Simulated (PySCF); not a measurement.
EPR calculation of CH$_{9}$PSi$_{3}$

The run: EPR calculation of CH$_{9}$PSi$_{3}$, multiplicity 3, SMILES [SiH3]C[Si]P[SiH3]. Method and program: UKS B3LYP, IGLO-III on C P Si, pcH-1 on H, non-relativistic, mean-field spin-orbit, GIAO (PySCF 2.14.0).

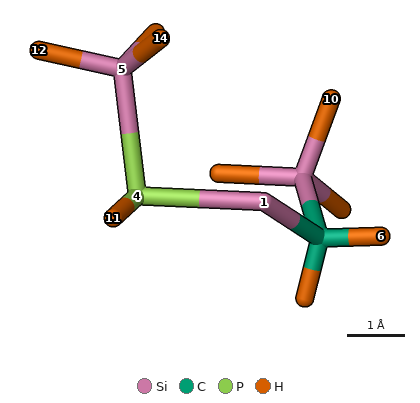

Fig. 1: The structure as given in the input (stick view, seen at a tilt; atoms are numbered from 1 in the order of the input). Bond lengths as drawn: C–H 1.10 Å, C–Si 1.89 to 1.90 Å, H–P 1.43 Å, H–Si 1.49 to 1.50 Å and P–Si 2.24 to 2.27 Å.

## Input file
```
{"job": {"kind": "epr"}, "charge": 0, "multiplicity": 3}
Si    -0.890741     0.393132    -1.212770
C     -1.347107    -1.416324    -0.869965
Si    -0.701181    -1.967721     0.816444
P      1.306449     0.844992    -1.161967
Si     1.296864     2.330870     0.549761
H     -2.446065    -1.510108    -0.880520
H     -0.950935    -2.058365    -1.675346
H      0.772967    -1.733377     0.898855
H     -0.965306    -3.424599     1.045672
H     -1.374452    -1.178487     1.891269
H      1.365084     1.796282    -2.224532
H      2.639345     2.984906     0.651102
H      1.034617     1.534939     1.784773
H      0.253876     3.389513     0.402590
```

The first line tells a small driver script what to run in PySCF; the rest is the geometry in Å.

Machine: 1 CPU thread, shared host.

Launch command:
```bash
OMP_NUM_THREADS=1 python <driver script> task.json out
```

## The program's output
```
UKS, coarse grid
  cycle   1  E = -1253.36894104  |g| = 3.18e-01
  cycle   2  E = -1253.33624003  |g| = 3.74e-01
  cycle   3  E = -1253.40791381  |g| = 7.76e-02
  cycle   4  E = -1253.41118310  |g| = 1.72e-02
  cycle   5  E = -1253.41132337  |g| = 1.01e-02
  cycle   6  E = -1253.41139809  |g| = 3.16e-03
  cycle   7  E = -1253.41140705  |g| = 7.48e-04
UKS, final grid
  cycle   1  E = -1253.41139700  |g| = 6.52e-04
  cycle   2  E = -1253.41139710  |g| = 6.44e-04
  cycle   3  E = -1253.41139737  |g| = 1.49e-04
  cycle   4  E = -1253.41139738  |g| = 5.86e-05
  cycle   5  E = -1253.41139739  |g| = 1.93e-05
  cycle   6  E = -1253.41139739  |g| = 7.66e-06
E = -1253.41139739 Eh   <S^2> = 2.0048 (exact 2.0000)
g shifts (ppm)      1          2          3
  rmc          -140       -140       -140
  gc             34         29         35
  oz_so       -1080       1247       2575
  total       -1186       1136       2469
hyperfine (MHz)  atom isotope    a_iso     a_fc   dipolar eigenvalues
    0  29Si    -357.18    -358.48    -65.70    -11.90     77.60
    1   13C      25.06      25.04     -5.76     -3.50      9.26
    2  29Si     -31.82     -31.84     -3.86      1.57      2.29
    3   31P     -27.53     -27.05    -50.11    -46.35     96.45
    4  29Si     -42.32     -42.35     -3.62      1.47      2.15
    5    1H       1.68       1.68     -3.97     -2.65      6.62
    6    1H      31.26      31.26     -4.42     -0.54      4.96
    7    1H      -0.65      -0.65     -1.63     -0.80      2.43
    8    1H      17.55      17.55     -0.98     -0.59      1.56
    9    1H      -0.82      -0.82     -1.80     -0.92      2.73
   10    1H      22.89      22.87     -3.66     -0.17      3.83
   11    1H      16.77      16.77     -1.07     -0.58      1.65
   12    1H      -1.06      -1.06     -1.78     -0.66      2.44
   13    1H       0.95       0.95     -1.82     -0.85      2.67
zero-field splitting (cm-1)  D = -2.2624  E = -0.0182  (spin-spin 0.1231, spin-orbit -2.3834)
```

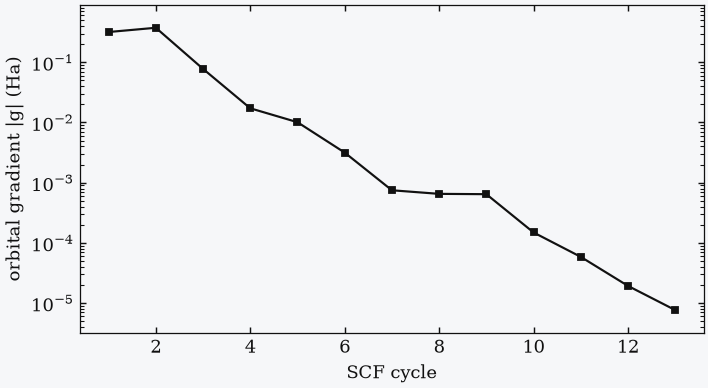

Fig. 2: Convergence of the self-consistent field: orbital gradient |g| against the SCF cycle. All cycles printed in the log are drawn one after another.

## Results in brief

| quantity | value |
| --- | --- |
| outcome | converged |
| total energy | −1253.411397 hartree |
| ⟨S²⟩ | 2.005 |
| isotropic g | 2.0031 |
| wall time | 2.2 min |
| peak memory | 1 GiB |

Hardware: one thread of Arm Neoverse V1. The machine was shared with other jobs.
